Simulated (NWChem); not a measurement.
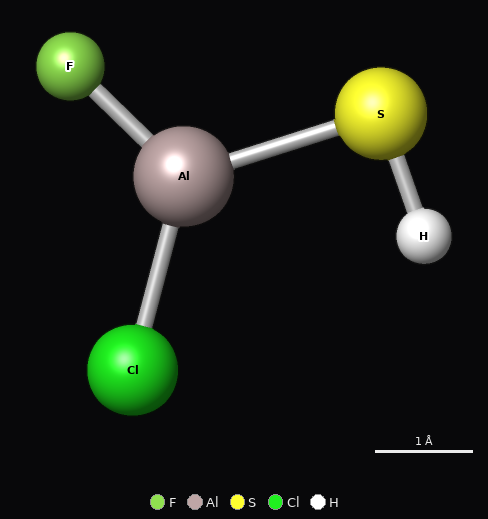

The structure as given in the input (ball-and-stick view, seen on its broad side). Sticks mark near contacts.

## Single-point calculation, with input and output: AlHSClF

The run: single-point calculation of AlHSClF, SMILES [F][Al]([SH])[Cl]. Method and program: revPBE/pcseg-1, RKS, dispersion D3(BJ) (NWChem 7.3.0).

### The input
```
start calc
title "AlClFHS"
memory 2200 mb

geometry units au noautosym nocenter noautoz
  F     -2.04986152    -2.86781057     2.13217799
  Al    -0.83986988    -0.66892525     0.32295419
  S      3.02027368     0.45886330     0.96716183
  Cl    -3.05651862     0.92770435    -2.49387157
  H      2.92597634     2.15016818    -0.92842245
end

basis spherical bse
  F library pcseg-1
  Al library pcseg-1
  S library pcseg-1
  Cl library pcseg-1
  H library pcseg-1
end

dft
  xc revpbe cpbe96
  disp vdw 4
  grid fine
  convergence energy 1e-08
  maxiter 100
  mulliken
  noprint "final vectors analysis"
end

task dft energy
```

Run on 1 thread of Intel Xeon (Sapphire Rapids), 16 GiB of memory available, shared host.

Run as:
```bash
nwchem calc.nw > calc.out
```

### What the program printed
```
Northwest Computational Chemistry Package (NWChem) 7.3.0
             --------------------------------------------------------

           Job information
           ---------------

    nwchem branch   = 7.3.0
    use scalapack   = T
    input           = calc.nw
    prefix          = calc.
    data base       = ./calc.db
    status          = startup
    nproc           =        1

           Memory information
           ------------------

    heap     =     72089596 doubles =      550.0 Mbytes
    stack    =     72089601 doubles =      550.0 Mbytes
    global   =    144179200 doubles =     1100.0 Mbytes (distinct from heap & stack)
    total    =    288358397 doubles =     2200.0 Mbytes
    verify   = yes
    hardfail = no

           Directory information
           ---------------------

  0 permanent = .
  0 scratch   = .

                                NWChem Input Module
                                -------------------

                                      AlClFHS
                                      -------

                             Geometry "geometry" -> ""
                             -------------------------

 Output coordinates in a.u. (scale by  1.000000000 to convert to a.u.)

  No.       Tag          Charge          X              Y              Z
 ---- ---------------- ---------- -------------- -------------- --------------
    1 F                    9.0000    -2.04986152    -2.86781057     2.13217799
    2 Al                  13.0000    -0.83986988    -0.66892525     0.32295419
    3 S                   16.0000     3.02027368     0.45886330     0.96716183
    4 Cl                  17.0000    -3.05651862     0.92770435    -2.49387157
    5 H                    1.0000     2.92597634     2.15016818    -0.92842245

      Atomic Mass
      -----------

      F                 18.998400
      Al                26.981540
      S                 31.972070
      Cl                34.968850
      H                  1.007825

 Effective nuclear repulsion energy (a.u.)     245.3793436206

            Nuclear Dipole moment (a.u.)
            ----------------------------
        X                 Y               Z
 ---------------- ---------------- ----------------
   -30.0775234400    -9.2433684500    -4.4616434800

            XYZ format geometry
            -------------------
     5
 geometry
 F                    -1.08474008    -1.51758011     1.12830008
 Al                   -0.44444003    -0.35398002     0.17090001
 S                     1.59826012     0.24282002     0.51180004
 Cl                   -1.61744011     0.49092004    -1.31970010
 H                     1.54836011     1.13782008    -0.49130004

 ==============================================================================
                                internuclear distances
 ------------------------------------------------------------------------------
       center one      |      center two      | atomic units |       a.u.
 ------------------------------------------------------------------------------
    2 Al               |   1 F                |     3.09394  |     3.09394
    3 S                |   2 Al               |     4.07279  |     4.07279
    4 Cl               |   2 Al               |     3.92393  |     3.92393
    5 H                |   3 S                |     2.54217  |     2.54217
 ------------------------------------------------------------------------------
                         number of included internuclear distances:          4
 ==============================================================================

 ==============================================================================
                                 internuclear angles
 ------------------------------------------------------------------------------
        center 1       |       center 2       |       center 3       |  degrees
 ------------------------------------------------------------------------------
    1 F                |   2 Al               |   3 S                |   118.36
    1 F                |   2 Al               |   4 Cl               |   119.21
    3 S                |   2 Al               |   4 Cl               |   122.43
    2 Al               |   3 S                |   5 H                |    91.78
 ------------------------------------------------------------------------------
                            number of included internuclear angles:          4
 ==============================================================================

                      Basis "ao basis" -> "" (spherical)
                      -----
  [basis functions not shown]

 Summary of "ao basis" -> "" (spherical)
 ------------------------------------------------------------------------------
       Tag                 Description            Shells   Functions and Types
 ---------------- ------------------------------  ------  ---------------------
 F                          pcseg-1                  6       14   3s2p1d
 Al                         pcseg-1                  8       18   4s3p1d
 S                          pcseg-1                  8       18   4s3p1d
 Cl                         pcseg-1                  8       18   4s3p1d
 H                          pcseg-1                  3        5   2s1p

  pbe96 is a nonlocal functional; adding pw91lda local functional.

                                 NWChem DFT Module
                                 -----------------

                                      AlClFHS

 Summary of "ao basis" -> "ao basis" (spherical)
 ------------------------------------------------------------------------------
       Tag                 Description            Shells   Functions and Types
 ---------------- ------------------------------  ------  ---------------------
 F                          pcseg-1                  6       14   3s2p1d
 Al                         pcseg-1                  8       18   4s3p1d
 S                          pcseg-1                  8       18   4s3p1d
 Cl                         pcseg-1                  8       18   4s3p1d
 H                          pcseg-1                  3        5   2s1p

  Caching 1-el integrals
  itol2e modified to match energy
  convergence criterion.
  tol_rho modified to match energy
  convergence criterion.

            General Information
            -------------------
          SCF calculation type: DFT
          Wavefunction type:  closed shell.
          No. of atoms     :     5
          No. of electrons :    56
           Alpha electrons :    28
            Beta electrons :    28
          Charge           :     0
          Spin multiplicity:     1
          Use of symmetry is: off; symmetry adaption is: off
          Maximum number of iterations: 100
          AO basis - number of functions:    73
                     number of shells:    33
          Convergence on energy requested:  1.00D-08
          Convergence on density requested:  1.00D-05
          Convergence on gradient requested:  5.00D-04

              XC Information
              --------------
                        RevPBE Exchange Functional  1.000
            Perdew 1991 LDA Correlation Functional  1.000 local
           PerdewBurkeErnz. Correlation Functional  1.000 non-local

             Grid Information
             ----------------
          Grid used for XC integration:  fine
          Radial quadrature: Mura-Knowles
          Angular quadrature: Lebedev.
          Tag              B.-S. Rad. Rad. Pts. Rad. Cut. Ang. Pts.
          ---              ---------- --------- --------- ---------
          F                   0.50       70          11.0       590
          Al                  1.25      123          10.0       770
          S                   1.00      123          11.0       770
          Cl                  1.00      123          11.0       770
          H                   0.35       60          11.0       590
          Grid pruning is: on
          Number of quadrature shells:   499
          Spatial weights used:  Erf1

          Convergence Information
          -----------------------
          Convergence aids based upon iterative change in
          total energy or number of iterations.
          Levelshifting, if invoked, occurs when the
          HOMO/LUMO gap drops below (HL_TOL):  1.00D-02
          DIIS, if invoked, will attempt to extrapolate
          using up to (NFOCK): 10 stored Fock matrices.

                    Damping( 0%)  Levelshifting(0.5)       DIIS
                  --------------- ------------------- ---------------
          dE  on:    start            ASAP                start
          dE off:    2 iters        100 iters           100 iters

      Screening Tolerance Information
      -------------------------------
          Density screening/tol_rho:  1.00D-11
          AO Gaussian exp screening on grid/accAOfunc:  18
          CD Gaussian exp screening on grid/accCDfunc:  20
          XC Gaussian exp screening on grid/accXCfunc:  20
          Schwarz screening/accCoul:  1.00D-09

      Dispersion Parameters
      ---------------------

           DFT-D3BJ Model
          s6 scale factor  :        1.000000000000
          s8 scale factor  :        2.355000000000
          a1 parameter     :        0.523800000000
          a2 parameter     :        3.501600000000
              vdW contrib  :       -0.009622421586

      Superposition of Atomic Density Guess
      -------------------------------------

 Sum of atomic energies:       -1198.57877342

      Non-variational initial energy
      ------------------------------

 Total energy =   -1199.229524
 1-e energy   =   -2149.437924
 2-e energy   =     704.829056
 HOMO         =      -0.352793
 LUMO         =      -0.028645

   Time after variat. SCF:      0.4

     ---------------------------------------------
      Total Density - Mulliken Population Analysis
     ---------------------------------------------

    Atom       Charge   Shell Charges
 -----------   ------   -------------------------------------------------------
    1 F    9     9.73   2.00  0.97  0.98  3.66  2.11  0.00
    2 Al  13    11.52   2.00  2.00  0.61  0.10  5.99  0.66  0.02  0.15
    3 S   16    16.53   2.00  2.00  1.18  0.65  5.99  3.35  1.32  0.03
    4 Cl  17    17.47   2.00  2.00  1.22  0.71  5.99  3.96  1.57  0.01
    5 H    1     0.75   0.58  0.15  0.02
   Time prior to 1st pass:      0.4

 Grid_pts file          = ./calc.gridpts.0
 Record size in doubles =  12289        No. of grid_pts per rec  =   3070
 Max. records in memory =    139        Max. recs in file   = *********

           Memory utilization after 1st SCF pass:
           Heap Space remaining (MW):       36.82            36821172
          Stack Space remaining (MW):       72.09            72089060

   convergence    iter        energy       DeltaE   RMS-Dens  Diis-err    time
 ---------------- ----- ----------------- --------- --------- ---------  ------
 d= 0,ls=0.0,diis     1  -1201.0668550491 -1.45D+03  2.47D-02  7.86D-01     1.4
 d= 0,ls=0.0,diis     2  -1200.8286016137  2.38D-01  1.52D-02  3.48D+00     2.3
 d= 0,ls=0.0,diis     3  -1201.1482083168 -3.20D-01  4.20D-03  6.17D-02     3.1
 d= 0,ls=0.0,diis     4  -1201.1515321506 -3.32D-03  2.23D-03  2.14D-02     4.0
 d= 0,ls=0.0,diis     5  -1201.1549459479 -3.41D-03  3.94D-04  3.99D-04     5.0
  Resetting Diis
 d= 0,ls=0.0,diis     6  -1201.1550152191 -6.93D-05  1.05D-04  3.91D-05     5.9
 d= 0,ls=0.0,diis     7  -1201.1550215477 -6.33D-06  6.68D-05  3.38D-06     6.9
 d= 0,ls=0.0,diis     8  -1201.1550206450  9.03D-07  3.99D-05  9.83D-06     7.8
 d= 0,ls=0.0,diis     9  -1201.1550220777 -1.43D-06  3.77D-06  1.31D-07     8.8
 d= 0,ls=0.0,diis    10  -1201.1550220893 -1.16D-08  1.26D-06  9.20D-09     9.7
 d= 0,ls=0.0,diis    11  -1201.1550220905 -1.14D-09  2.61D-07  2.73D-10    10.6

         Total DFT energy =    -1201.155022090454
      One electron energy =    -2151.878490917351
           Coulomb energy =      788.635433944024
    Exchange-Corr. energy =      -83.281686316117
 Nuclear repulsion energy =      245.379343620575

    Dispersion correction =       -0.009622421586

 Numeric. integr. density =       55.999999554828

     Total iterative time =     10.3s

     ---------------------------------------------
      Total Density - Mulliken Population Analysis
     ---------------------------------------------

    Atom       Charge   Shell Charges
 -----------   ------   -------------------------------------------------------
    1 F    9     9.45   2.00  0.94  1.01  3.42  2.08  0.01
    2 Al  13    12.10   2.00  1.99  0.72 -0.01  5.98  1.13  0.05  0.24
    3 S   16    16.29   2.00  1.99  1.23  0.65  5.98  3.29  1.11  0.04
    4 Cl  17    17.29   2.00  1.99  1.26  0.70  5.99  3.86  1.48  0.02
    5 H    1     0.87   0.72  0.13  0.02

     -------------------------------------------
      Total Density - Lowdin Population Analysis
     -------------------------------------------

    Atom       Charge   Shell Charges
 -----------   ------   -------------------------------------------------------
    1 F    9     9.30   1.99  0.93  0.86  3.31  2.21  0.01
    2 Al  13    12.46   2.00  1.92  0.52  0.20  5.89  1.15  0.39  0.39
    3 S   16    16.14   2.00  1.95  1.00  0.66  5.90  3.01  1.56  0.05
    4 Cl  17    17.17   2.00  1.96  1.06  0.77  5.92  3.58  1.86  0.02
    5 H    1     0.94   0.63  0.24  0.06

 center of mass
 --------------
 x =  -0.60542031 y =  -0.20410916 z =  -0.07021560

 moments of inertia (a.u.)
 ------------------
         541.946055992746         -64.259058987099        -262.010640924597
         -64.259058987099        1020.955732214987         192.356765871115
        -262.010640924597         192.356765871115         889.135341374076

     Multipole analysis of the density
     ---------------------------------

     L   x y z        total         alpha         beta         nuclear
     -   - - -        -----         -----         ----         -------
     0   0 0 0     -0.000000    -28.000000    -28.000000     56.000000

     1   1 0 0      0.305255     15.191389     15.191389    -30.077523
     1   0 1 0      0.400643      4.822006      4.822006     -9.243368
     1   0 0 1     -0.289055      2.086294      2.086294     -4.461643

     2   2 0 0    -35.223583   -197.772161   -197.772161    360.320739
     2   1 1 0     -0.332528    -20.402470    -20.402470     40.472413
     2   1 0 1     -1.699706    -66.221061    -66.221061    130.742416
     2   0 2 0    -32.647294    -67.553118    -67.553118    102.458943
     2   0 1 1      1.647957     46.857423     46.857423    -92.066889
     2   0 0 2    -33.600087    -98.714874    -98.714874    163.829661

 Task  times  cpu:       10.6s     wall:       10.6s
 Total times  cpu:       10.6s     wall:       10.6s
```

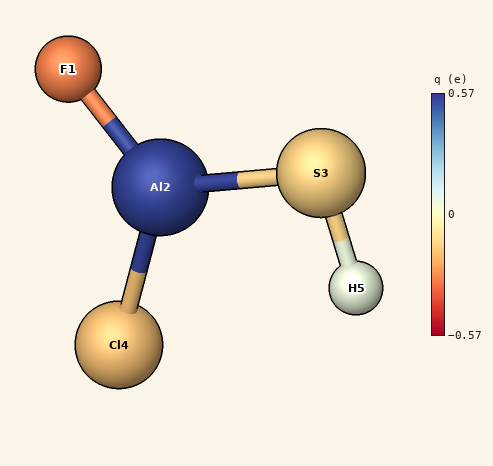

Löwdin charges, as the colour of each atom (ball-and-stick view, seen at a tilt; atoms are numbered from 1 in the order of the input). By element: F −0.30, Al +0.54, S −0.14, Cl −0.17 and H +0.06 e.

### Results in brief

```csv
quantity,value
outcome,converged
total energy,−1201.155022 hartree
dispersion energy,−0.009622 hartree
basis functions,73
dipole moment,1.48 D
wall time,11 s
peak memory,0.12 GiB
```
